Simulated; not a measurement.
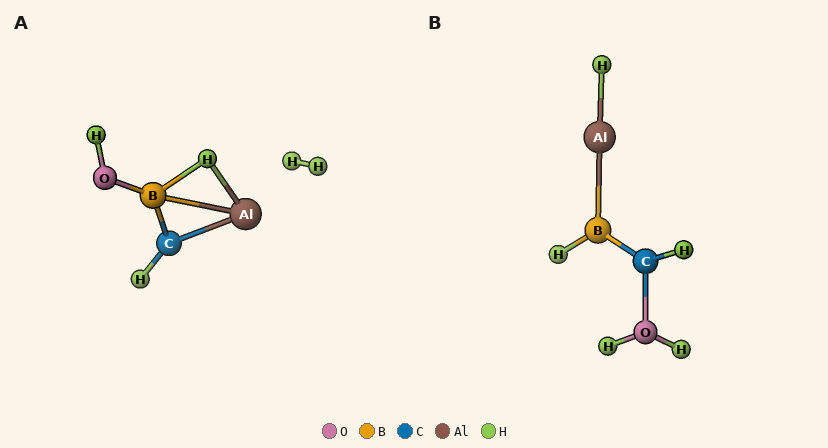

2 stationary structures of one formula. State: charge +1, singlet. Geometries: PBE-D4/def2-SVP. Electronic energies: PBE-D4/def2-SVP, without zero-point energy. No frequency run is at hand to confirm each as a minimum. Each is one conformer, not always the lowest.

**Which structure is the most stable?**

A is lowest; B lies 0.625 eV above it.

Of two timed runs behind this (inputs of 9 atoms), the shorter took 17 s of wall time and the longer 22 s, on 2 threads of Arm Neoverse V2. The hosts were shared with other jobs. The program was a development build.
